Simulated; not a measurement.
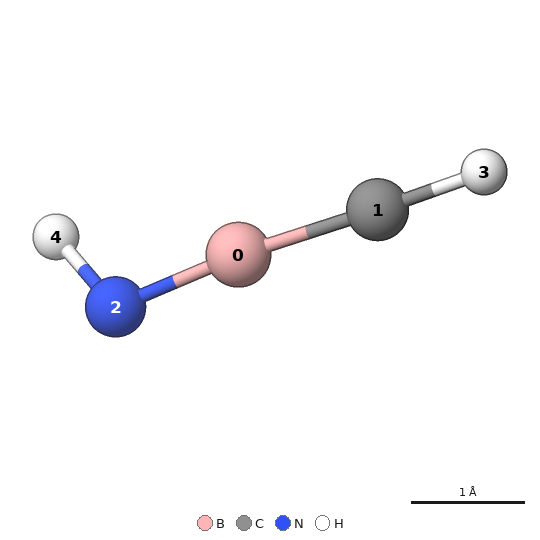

The structure as it stands in the input. Atoms are numbered from 0, in the order of the input.

The calculation was set up as follows.

```yaml
crystal:
  periodic: [false, false, false]
  atoms:
    - {symbol: B, position_ang: [0.030063, -0.219488, 0.083643]}
    - {symbol: C, position_ang: [-0.732669, 0.575102, -0.747553]}
    - {symbol: N, position_ang: [0.640386, -1.027313, 0.795155]}
    - {symbol: H, position_ang: [-1.299845, 1.211122, -1.377941]}
    - {symbol: H, position_ang: [1.420671, -0.605143, 1.311834]}
basis:
  gaussian: {orbitals: def2-SVP}
hamiltonian: {xc: pbe, dispersion: d4}
relax: {f_tol: 0.03, max_steps: 250}
```

It was started with:

```sh
dft run in.yaml --threads 2 --pin off --events-out ev --progress --plain --max-ram 4352MiB
```

What the program printed (its end):

```
mean field -3225.04321629 eV, -118.5181521858 hartree, gradient 8.8e-6 eV, S^2 0.000000; 1 other end points of the search recorded, 0 dependent functions left out
the calculation of the forces begins
reference -3225.04324372 eV, -118.5181531938 hartree; 10, 10 occupied and 42, 42 virtual orbitals, 600 factors
Total energy: -3225.10285917 eV, -118.5203440212 hartree
Atom 0 at    -0.007521    -0.145836     0.033091 Å, force     0.025093    -0.017473     0.025098 eV/Å
Atom 1 at    -1.015035     0.321466    -0.907896 Å, force    -0.008225     0.005024    -0.008266 eV/Å
Atom 2 at     0.698767    -0.928206     0.815090 Å, force     0.000556     0.014290    -0.003177 eV/Å
Atom 3 at    -1.119880     1.361325    -1.272386 Å, force     0.001454    -0.002151     0.001885 eV/Å
Atom 4 at     1.502275    -0.674470     1.397239 Å, force    -0.018877     0.000310    -0.015540 eV/Å
Dipole moment:     0.294937     0.399934     0.131164 e Å
```

The calculation behind this (5 atoms in its input) took 5.5 s of wall time on 2 threads of Arm Neoverse V2. The host was shared, so the time is rough. The program was a development build.
